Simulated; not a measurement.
```sh
dft run in.yaml --threads 2 --pin off --events-out ev --progress --plain --max-ram 4352MiB
```

```yaml
crystal:
  periodic: [false, false, false]
  atoms:
    - {symbol: C, position_ang: [-1.401997, 1.066865, -0.512450]}
    - {symbol: Si, position_ang: [0.876804, 0.489065, -0.948560]}
    - {symbol: Si, position_ang: [0.979694, -1.007679, 0.947817]}
    - {symbol: H, position_ang: [-1.721813, 1.765627, -1.280302]}
    - {symbol: H, position_ang: [-2.190516, 0.837991, 0.210791]}
    - {symbol: H, position_ang: [-1.163727, 0.078351, -0.968390]}
    - {symbol: H, position_ang: [-0.594702, 1.520757, 0.106787]}
    - {symbol: H, position_ang: [-0.010228, -2.079927, 0.666158]}
    - {symbol: H, position_ang: [0.614996, -0.215264, 2.149779]}
    - {symbol: H, position_ang: [2.373066, -1.507566, 0.982526]}
basis:
  gaussian: {orbitals: def2-TZVPP}
total_charge: 1
hamiltonian: {xc: pbe, dispersion: d4}
```

Work out the structure from the coordinates.

Formula CH₇Si₂⁺. Judged by distances it falls into 2 fragments: CH4, Si2H3. Coordination: 1 C tetrahedral; 1 Si tetrahedral.

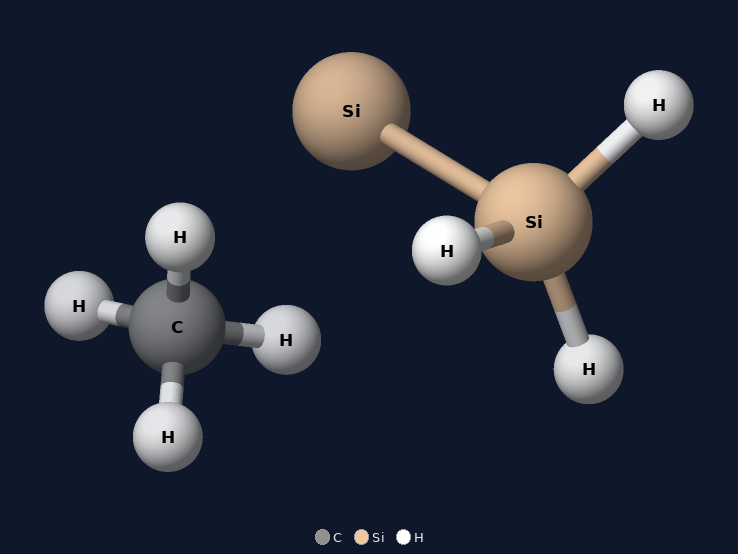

Run time: the PBE-D4/def2-TZVPP run behind this (10 atoms in its input) took 2.3 s of wall time on 2 threads of Arm Neoverse V2. The host was shared, so the time is rough. The program was a development build.
